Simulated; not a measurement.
**N2Sc2 (quintet): density, localisation and related maps**

The calculation's input:

```
crystal:
  periodic: [false, false, false]
  atoms:
    - {symbol: Sc, position_ang: [1.267107, 0.424179, 0.805460]}
    - {symbol: Sc, position_ang: [-1.267134, -0.424123, -0.805439]}
    - {symbol: N, position_ang: [0.453404, 0.494061, -0.973435]}
    - {symbol: N, position_ang: [-0.453367, -0.494117, 0.973415]}
basis:
  gaussian: {orbitals: def2-TZVP, initial_orbitals: start.molden}
magnetization: {spin_polarized: true, initial_magnetization: 4}
hamiltonian: {xc: pbe0, dispersion: d4}
scf: {omitted_lower_state_checks: [starts]}
output: {orbitals: {seedname: orbitals}}
```

Run with:

```sh
dft run in.yaml --threads 4 --pin off --events-out ev --progress --plain --max-ram 3916MiB
```

Geometry: r2SCAN-D4/def2-SVP; ⟨S²⟩ = 6.06, above the pure value of 6.00.

Level of theory: UKS PBE0-D4/def2-TZVP.

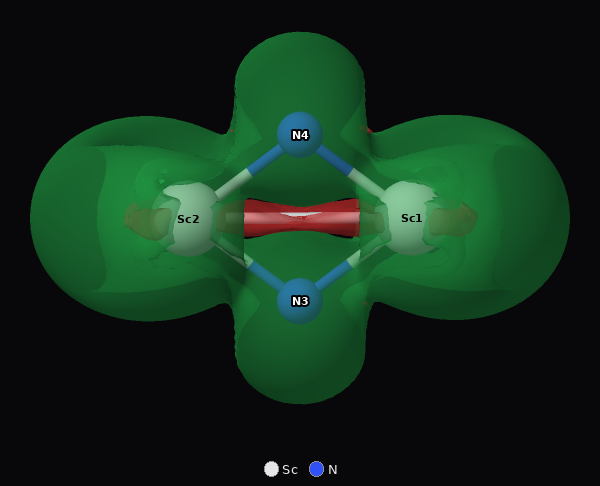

Figure 1. Isosurfaces of the spin density at +0.015 (green) and −0.015 e/Å³ (red), seen at a tilt.

Question: Describe the spin distribution.

Answer: The unpaired spin (4 electrons) lies mostly on Sc1 (about 1.1), Sc2 (about 1.1), N3 (about 0.9) and N4 (about 0.9), in electrons by Hirshfeld's partition.

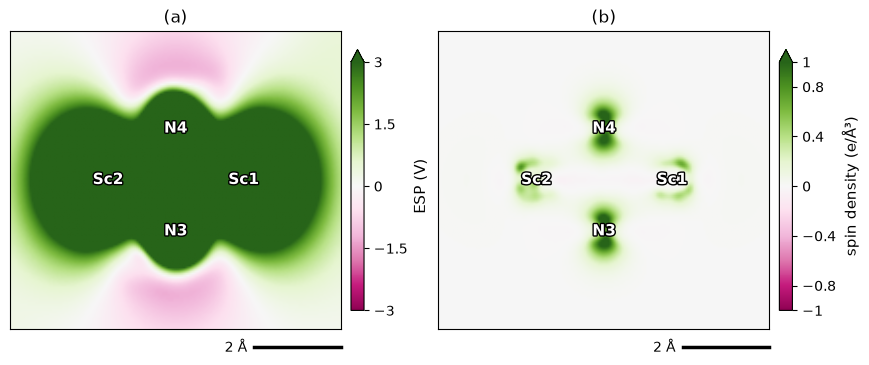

Figure 2. (a) molecular electrostatic potential; (b) spin density (α minus β) on the molecular plane.

Question: Describe what can be read from this map.

Answer: The plane passes through Sc and N nuclei.

In this plane, outside the dense part of the molecule, the potential is most negative (−1.3 V) near N3 and N4.

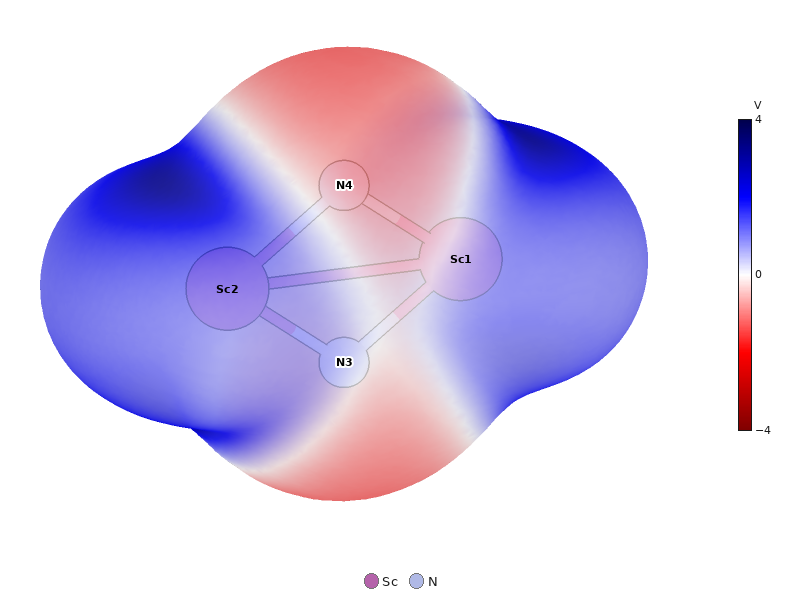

Figure 3. The electrostatic potential painted on the density surface at 0.002 e/bohr³, seen at a tilt; the colour scale runs from red (negative) to blue (positive).

Question: Where is the surface potential most negative and most positive?

Answer: The most negative region (about −1.1 V) lies over N3 and N4, the most positive (about +3.2 V) over Sc1 and Sc2.

Time and hardware: the PBE0-D4/def2-TZVP single point behind this (4 atoms in its input) needed 11 s of wall time on 4 threads of Arm Neoverse V2. The host was shared, and the program was a development build.
